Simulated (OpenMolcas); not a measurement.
# C3H10Si (trimethylsilane), step by step

Aim: a single-point energy (HF/ANO-S-MB), then a single-point energy (CASSCF(6,6)/ANO-S-VDZP), then the energy (CASPT2(6,6)/ANO-S-VDZP) of C3H10Si (trimethylsilane). 

The calculation is run with OpenMolcas 26.06.

## Step 1: The molecule

The species is C3H10Si (14 atoms), meant as a singlet with charge 0. As SMILES, `C[SiH](C)C`. The shape is that of a PBE0-D4/def2-TZVP optimisation.

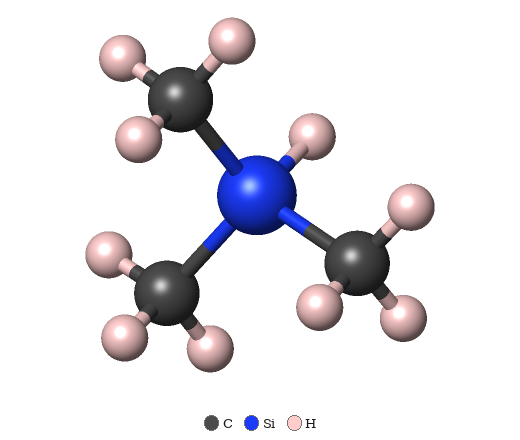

The structure, seen from a chosen angle (carbon dark grey, silicon blue, hydrogen pink).

## Step 2: The energy at HF/ANO-S-MB (run 1)

Input file step1.input:

```
* C3H10Si Hartree-Fock

&gateway
 coord
 14
 angstrom
 C       -0.956800       1.082600      -1.038400
 Si      -0.338800      -0.014600       0.348900
 C        1.239400       0.684100       1.077800
 C       -0.051300      -1.756700      -0.277600
 H       -1.888100       0.697200      -1.460900
 H       -1.145900       2.098700      -0.683100
 H       -0.221600       1.141300      -1.845900
 H       -1.379500      -0.059300       1.420400
 H        2.029000       0.733500       0.322800
 H        1.601800       0.063500       1.901200
 H        1.081800       1.694100       1.464300
 H       -0.968800      -2.184000      -0.689800
 H        0.706900      -1.767300      -1.065700
 H        0.291900      -2.413100       0.526000
 basis = ANO-S-MB
 group = NoSym

&seward

&scf
 prorbitals = 1 1
```

Launch:

```sh
$ export MOLCAS_MEM=1860
$ pymolcas step1.input > step1.log
```

The log of the run, shortened:

```text
--- Start Module: gateway ---
[...]
--- Stop Module: gateway /rc=_RC_ALL_IS_WELL_ ---
--- Start Module: seward ---
[...]
      Basis functions           34
--- Stop Module: seward /rc=_RC_ALL_IS_WELL_ ---
[...]
--- Start Module: scf ---
[...]
       Convergence after   8 Iterations
[...]
::    Total SCF energy                               -408.0347846911
[...]
      Total spin, S                                     0.0000000000
[...]
      Total electronic charge=   42.000000
      Total            charge=   -0.000000
[...]
      Dipole Moment (debye):
      Origin of the operator (angstrom)=   -0.0891   -0.0038    0.0917
                   X=  1.5565E-01               Y=  6.2494E-03               Z= -1.5972E-01           Total=  2.2310E-01
      Quadrupole Moment (debye*angstrom):
[...]
--- Stop Module: scf /rc=_RC_ALL_IS_WELL_ ---
[...]
```

It took 2.4 s on 1 thread of Intel Xeon Platinum 8488C (Sapphire Rapids), shared host; peak memory 0.37 GiB.

## Step 3: The energy at CASSCF(6,6)/ANO-S-VDZP (RICD fitting) (run 2)

Input file step2.inp:

```
&gateway
coord
14
angstrom
C       -0.956800       1.082600      -1.038400
Si      -0.338800      -0.014600       0.348900
C        1.239400       0.684100       1.077800
C       -0.051300      -1.756700      -0.277600
H       -1.888100       0.697200      -1.460900
H       -1.145900       2.098700      -0.683100
H       -0.221600       1.141300      -1.845900
H       -1.379500      -0.059300       1.420400
H        2.029000       0.733500       0.322800
H        1.601800       0.063500       1.901200
H        1.081800       1.694100       1.464300
H       -0.968800      -2.184000      -0.689800
H        0.706900      -1.767300      -1.065700
H        0.291900      -2.413100       0.526000
basis=ANO-S-MB
group=NoSym
&seward
&rasscf
fileorb=$CurrDir/step1.ScfOrb
spin=1
nactel=6 0 0
inactive=18
ras2=6
orblisting=Nothing
>>> COPY $Project.RunFile RUNFIL1
>>> COPY $Project.RasOrb INPORB
&gateway
coord
14
angstrom
C       -0.956800       1.082600      -1.038400
Si      -0.338800      -0.014600       0.348900
C        1.239400       0.684100       1.077800
C       -0.051300      -1.756700      -0.277600
H       -1.888100       0.697200      -1.460900
H       -1.145900       2.098700      -0.683100
H       -0.221600       1.141300      -1.845900
H       -1.379500      -0.059300       1.420400
H        2.029000       0.733500       0.322800
H        1.601800       0.063500       1.901200
H        1.081800       1.694100       1.464300
H       -0.968800      -2.184000      -0.689800
H        0.706900      -1.767300      -1.065700
H        0.291900      -2.413100       0.526000
basis=ANO-S-VDZP
group=NoSym
ricd
&seward
>>> COPY $Project.RunFile RUNFIL2
&expbas
&rasscf
fileorb=$Project.ExpOrb
spin=1
nactel=6 0 0
inactive=18
ras2=6
orblisting=Nothing
orbappear=Compact
```

Launch:

```sh
$ export MOLCAS_MEM=1860
$ pymolcas step2.inp > step2.log
```

The log of the run, shortened:

```text
--- Start Module: gateway ---
[...]
--- Stop Module: gateway /rc=_RC_ALL_IS_WELL_ ---
[...]
      Basis functions           34
[...]
      Number of active orbitals                  6
[...]
      Spin quantum number                      0.0
[...]
      Active orbitals                            6
[...]
      Number of CSFs                           175
[...]
      Number of root(s) required                 1
[...]
      Convergence after 13 iterations
[...]
      printout of CI-coefficients larger than  0.05 for root  1
      energy=    -408.064443
      conf/sym  111111     Coeff  Weight
             1  222000  -0.98727 0.97469
            20  2udu0d  -0.05711 0.00326
            27  u2d0ud   0.05711 0.00326
            29  202200   0.05292 0.00280
            43  022020   0.05292 0.00280
      Natural orbitals and occupation numbers for root  1
      sym 1:   1.980324   1.980321   1.988304   0.014595   0.014592   0.021864
      ************************************************************************************************************************
      *                                                    Final results                                                     *
[...]
::    RASSCF root number  1 Total energy:   -408.06444290
[...]
      Basis functions          110
[...]
--- Start Module: expbas ---
[...]
--- Stop Module: expbas /rc=_RC_ALL_IS_WELL_ ---
--- Start Module: rasscf ---
[...]
      Convergence after 12 iterations
[...]
      Natural orbitals and occupation numbers for root  1
      sym 1:   1.983023   1.983021   1.987553   0.012828   0.012827   0.020748
      ************************************************************************************************************************
      *                                                    Final results                                                     *
[...]
::    RASSCF root number  1 Total energy:   -408.45653345
[...]
      Total electronic charge=   42.000000
      Total            charge=   -0.000000
[...]
      Dipole Moment (debye):
      Origin of the operator (angstrom)=   -0.0891   -0.0038    0.0917
                   X=  4.1589E-01               Y=  1.7500E-02               Z= -4.2785E-01           Total=  5.9693E-01
      Quadrupole Moment (debye*angstrom):
[...]
--- Stop Module: rasscf /rc=_RC_ALL_IS_WELL_ ---
[...]
```

Run time: 11 s. Hardware: 1 thread of Intel Xeon Platinum 8488C (Sapphire Rapids), shared host; peak memory 0.37 GiB.

## Step 4: The energy at CASPT2(6,6)/ANO-S-VDZP (RICD fitting, ipea shift 0.25 Eh, pt2 variant SS) (run 3)

Input file step3.input:

```
&GATEWAY
 Coord
 14
 angstrom
 C       -0.956800       1.082600      -1.038400
 Si      -0.338800      -0.014600       0.348900
 C        1.239400       0.684100       1.077800
 C       -0.051300      -1.756700      -0.277600
 H       -1.888100       0.697200      -1.460900
 H       -1.145900       2.098700      -0.683100
 H       -0.221600       1.141300      -1.845900
 H       -1.379500      -0.059300       1.420400
 H        2.029000       0.733500       0.322800
 H        1.601800       0.063500       1.901200
 H        1.081800       1.694100       1.464300
 H       -0.968800      -2.184000      -0.689800
 H        0.706900      -1.767300      -1.065700
 H        0.291900      -2.413100       0.526000
 Basis = ANO-S-VDZP
 Group = NoSym
 RICD

&SEWARD

&RASSCF
 FileOrb = $CurrDir/step2.RasOrb
 Spin = 1
 Nactel = 6 0 0
 Inactive = 18
 Ras2 = 6
 OrbListing = Nothing
 OrbAppear = Compact

&CASPT2
 Imaginary = 0.2
```

Launch:

```sh
$ export MOLCAS_MEM=1860
$ pymolcas step3.input > step3.log
```

The log of the run, shortened:

```text
--- Start Module: gateway ---
[...]
--- Stop Module: gateway /rc=_RC_ALL_IS_WELL_ ---
[...]
      Basis functions          110
[...]
--- Start Module: rasscf ---
[...]
      Number of active orbitals                  6
[...]
      Spin quantum number                      0.0
[...]
      Active orbitals                            6
[...]
      Number of CSFs                           175
[...]
      Number of root(s) required                 1
[...]
      Convergence after  4 iterations
[...]
      printout of CI-coefficients larger than  0.05 for root  1
      energy=    -408.456533
      conf/sym  111111     Coeff  Weight
             1  222000  -0.98842 0.97697
            20  2udu0d  -0.05863 0.00344
            27  u2d0ud   0.05864 0.00344
      Natural orbitals and occupation numbers for root  1
      sym 1:   1.983023   1.983021   1.987553   0.012828   0.012826   0.020748
      ************************************************************************************************************************
      *                                                    Final results                                                     *
[...]
::    RASSCF root number  1 Total energy:   -408.45653345
[...]
      Total electronic charge=   42.000000
      Total            charge=   -0.000000
[...]
      Dipole Moment (debye):
      Origin of the operator (angstrom)=   -0.0891   -0.0038    0.0917
                   X=  4.1589E-01               Y=  1.7500E-02               Z= -4.2785E-01           Total=  5.9693E-01
      Quadrupole Moment (debye*angstrom):
[...]
--- Stop Module: rasscf /rc=_RC_ALL_IS_WELL_ ---
[...]
--- Start Module: caspt2 ---
[...]
      E2 (Variational):          -0.5103647005
      Total energy:            -408.9668981484
[...]
      Reference weight:           0.84342
[...]
::    CASPT2 Root  1     Total energy:   -408.96689815
[...]
--- Stop Module: caspt2 /rc=_RC_ALL_IS_WELL_ ---
[...]
```

Run time: 9.3 s. Hardware: 1 thread of Intel Xeon Platinum 8488C (Sapphire Rapids), shared host; peak memory 0.088 GiB.

## Step 5: Outcome

```
                                                     quantity          value
                             run 1, HF/ANO-S-MB: total energy  -408.03478 Eh
                            run 1, HF/ANO-S-MB: dipole moment         0.22 D
                              run 1, HF/ANO-S-MB: HOMO energy      -13.72 eV
                              run 1, HF/ANO-S-MB: LUMO energy        6.99 eV
                            run 1, HF/ANO-S-MB: HOMO–LUMO gap       20.70 eV
                  run 2, CASSCF(6,6)/ANO-S-VDZP: total energy  -408.45653 Eh
run 2, CASSCF(6,6)/ANO-S-VDZP: dipole moment (CASSCF density)         0.60 D
                  run 3, CASPT2(6,6)/ANO-S-VDZP: total energy  -408.96690 Eh
run 3, CASPT2(6,6)/ANO-S-VDZP: dipole moment (CASSCF density)         0.60 D
```
